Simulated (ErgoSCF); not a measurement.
# CH3O2 (SMILES [O]CO) at 5 levels

Aim: a comparison of 5 runs (UHF/STO-3G, UHF/3-21G, UHF/def2-SVP, UB3LYP/6-31G*, UPBE0/def2-SVP) of CH3O2. 

The calculation is run with ErgoSCF 3.8.

1 further run of the same task is left out (set aside as unsound or not needed).

### 1 Starting point

The species is CH3O2 (6 atoms), meant as a doublet with charge 0. SMILES: `[O]CO`. The shape is that of a GFN2-xTB optimisation. This is one conformer, not always the lowest.

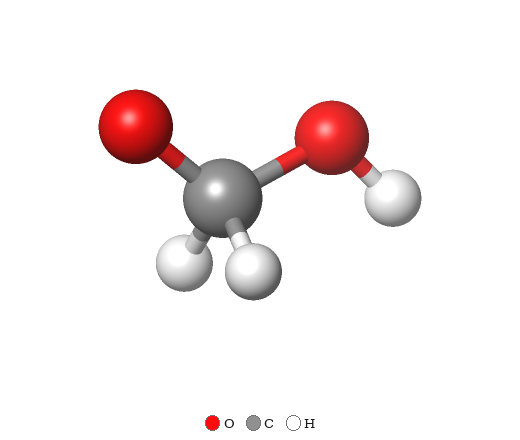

The structure, seen from a chosen angle (oxygen red, carbon grey, hydrogen white).

### 2 The energy at UHF/STO-3G (run 1)

Contents of ergo.in:

```
# HF on CH3O2
set_nthreads(1)
scf.max_number_of_iterations = 120
spin_polarization = 1
scf.output_mulliken_pop = 1
charge = 0
scf.use_diagonalization = 1
tmpdir = "."
basis = "STO-3G"
molecule_inline Angstrom
O     -0.193990    -1.510370     0.420690
C      0.064160    -0.349870    -0.032000
O     -0.574870     0.729090     0.596020
H     -0.146480    -0.288940    -1.145900
H      1.181630    -0.149820    -0.032830
H     -0.330460     1.569910     0.194010
EOF
run "HF"
```

The basis set STO-3G is read from a file made from the Basis Set Exchange's data (not shown).

Started as:

```console
$ ergo ergo.in
```

The log of the run:

```text
[...]
INSC SCF_general constructor, number of basis functions: 18
[...]
INSC Energy   1 =       -157.56618755814
[...]
INDE E_LUMO =          0.28365326935
[...]
INSC Energy  20 =       -186.75902116552  ( diff     -0.000000000007560 )
[...]
RESC CONVERGED after  20 iterations.
RESC FINAL ENERGY:       -186.75902116552
RESC FINAL <S2> =          0.75794918842
[...]
INSC SCF: dipole_moment_x [atomic units] =       0.48065258
INSC SCF: dipole_moment_y [atomic units] =       0.48802768
INSC SCF: dipole_moment_z [atomic units] =      -0.63772580
[...]
```

It took 1.6 s on 1 thread of Arm Neoverse V2, shared host; peak memory 0.26 GiB.

### 3 The energy at UHF/3-21G (run 2)

Contents of input.ego:

```
set_nthreads(1)
molecule_inline
O  -0.36658797 -2.85418565 0.79498888
C  0.12124483 -0.66115848 -0.06047124
O  -1.08634686 1.37778042 1.12631456
H  -0.27680708 -0.54601747 -2.16543717
H  2.23295708 -0.28311877 -0.06203971
H  -0.62447890 2.96669994 0.36662577
EOF
basis = "3-21G"
scf.output_mulliken_pop = 1
scf.max_number_of_iterations = 120
scf.use_diagonalization = 1
tmpdir = "."
spin_polarization = 1
run "HF"
```

The basis set 3-21G is read from a file made from the Basis Set Exchange's data (not shown).

Started as:

```console
$ ergo < input.ego
```

The log of the run:

```text
[...]
INSC SCF_general constructor, number of basis functions: 33
[...]
INSC Energy   1 =       -116.94873194676
[...]
INDE E_LUMO =          0.10736653923
[...]
INSC Energy  22 =       -188.20998431065  ( diff     -0.000000000020123 )
[...]
RESC CONVERGED after  22 iterations.
RESC FINAL ENERGY:       -188.20998431065
RESC FINAL <S2> =          0.76235186724
[...]
INSC SCF: dipole_moment_x [atomic units] =       0.69965095
INSC SCF: dipole_moment_y [atomic units] =       0.75307991
INSC SCF: dipole_moment_z [atomic units] =      -0.93320229
[...]
```

Run time: 2.1 s. Hardware: 1 thread of Arm Neoverse V2, shared host; peak memory 0.26 GiB.

Run 3 isn't shown in full; the table further down has it.

### 4 A single-point energy at UB3LYP/6-31G(d) (spherical functions) (run 4)

Contents of ergo.in:

```
set_nthreads(1)
molecule_inline Angstrom
O     -0.193990    -1.510370     0.420690
C      0.064160    -0.349870    -0.032000
O     -0.574870     0.729090     0.596020
H     -0.146480    -0.288940    -1.145900
H      1.181630    -0.149820    -0.032830
H     -0.330460     1.569910     0.194010
EOF
scf.use_diagonalization = 1
basis = "6-31G*"
XC.radint = 1e-11
tmpdir = "."
scf.max_number_of_iterations = 120
XC.sparse_mode = 0
XC.angint = 41
scf.output_mulliken_pop = 1
spin_polarization = 1
run "B3LYP-G"
```

The basis set 6-31G* is read from a file made from the Basis Set Exchange's data (not shown).

Started as:

```console
$ ergo < ergo.in
```

The log of the run:

```text
[...]
INDF Weighted mixed functional:
[...]
INSC Energy   1 =        -90.95659915987
[...]
INDE E_LUMO =         -0.14531928123
[...]
INSC Energy  17 =       -190.25975434589  ( diff     -0.000000000021146 )
[...]
RESC CONVERGED after  17 iterations.
RESC FINAL ENERGY:       -190.25975434589
RESC FINAL <S2> =          0.75518995505
[...]
INSC SCF: dipole_moment_x [atomic units] =       0.59678439
INSC SCF: dipole_moment_y [atomic units] =       0.87609048
INSC SCF: dipole_moment_z [atomic units] =      -0.82511116
[...]
```

It took 13 s on 1 thread of Arm Neoverse V2, shared host; peak memory 0.26 GiB.

### 5 The energy at UPBE0/def2-SVP (run 5)

Contents of input.ego:

```
# PBE0 on CH3O2
set_nthreads(1)
XC.angint = 41
scf.output_mulliken_pop = 1
spin_polarization = 1
XC.sparse_mode = 0
basis = "def2-SVP"
XC.radint = 1e-11
tmpdir = "."
scf.max_number_of_iterations = 120
scf.use_diagonalization = 1
molecule_inline Angstrom
O     -0.193990    -1.510370     0.420690
C      0.064160    -0.349870    -0.032000
O     -0.574870     0.729090     0.596020
H     -0.146480    -0.288940    -1.145900
H      1.181630    -0.149820    -0.032830
H     -0.330460     1.569910     0.194010
EOF
run "PBE0"
```

The basis set def2-SVP is read from a file made from the Basis Set Exchange's data (not shown).

Started as:

```console
$ ergo input.ego
```

The log of the run:

```text
[...]
INDF Weighted mixed functional:
[...]
INSC Energy   1 =        -77.83245222572
[...]
INDE E_LUMO =         -0.13299840853
[...]
INSC Energy  25 =       -189.92150868150  ( diff     -0.000000000002103 )
[...]
RESC CONVERGED after  25 iterations.
RESC FINAL ENERGY:       -189.92150868150
RESC FINAL <S2> =          0.75601191209
[...]
INSC SCF: dipole_moment_x [atomic units] =       0.61032701
INSC SCF: dipole_moment_y [atomic units] =       0.86691065
INSC SCF: dipole_moment_z [atomic units] =      -0.84012598
[...]
```

Wall time 26 s (1 thread of Arm Neoverse V2, shared host); peak memory 0.26 GiB.

### 6 The series

| run | level | integration grid | radint | energy (Eh) | dipole moment (D) | ⟨S²⟩ | wall time |
| --- | --- | --- | --- | --- | --- | --- | --- |
| 1 | UHF/STO-3G | – | – | -186.759021 | 2.38 | 0.758 | 1.6 s |
| 2 | UHF/3-21G | – | – | -188.209984 | 3.53 | 0.762 | 2.1 s |
| 3 | UHF/def2-SVP | – | – | -189.125303 | 3.18 | 0.763 | 18 s |
| 4 | UB3LYP/6-31G* (spherical functions) | Turbo | 1e-11 | -190.259754 | 3.41 | 0.755 | 13 s |
| 5 | UPBE0/def2-SVP | Turbo | 1e-11 | -189.921509 | 3.44 | 0.756 | 26 s |

### 7 Outcome

| quantity | value |
| --- | --- |
| run 5: total energy | -189.92151 Eh |
| run 5: dipole moment | 3.44 D |
| run 5: ⟨S²⟩ | 0.756 |

The dipole moment (its size) runs from 2.38 D (UHF/STO-3G) to 3.53 D (UHF/3-21G). Totals of different functionals can't be ranked against each other. In run 1 the basis is minimal, so the values are rough. All runs together took 61 s, the longest 26 s.
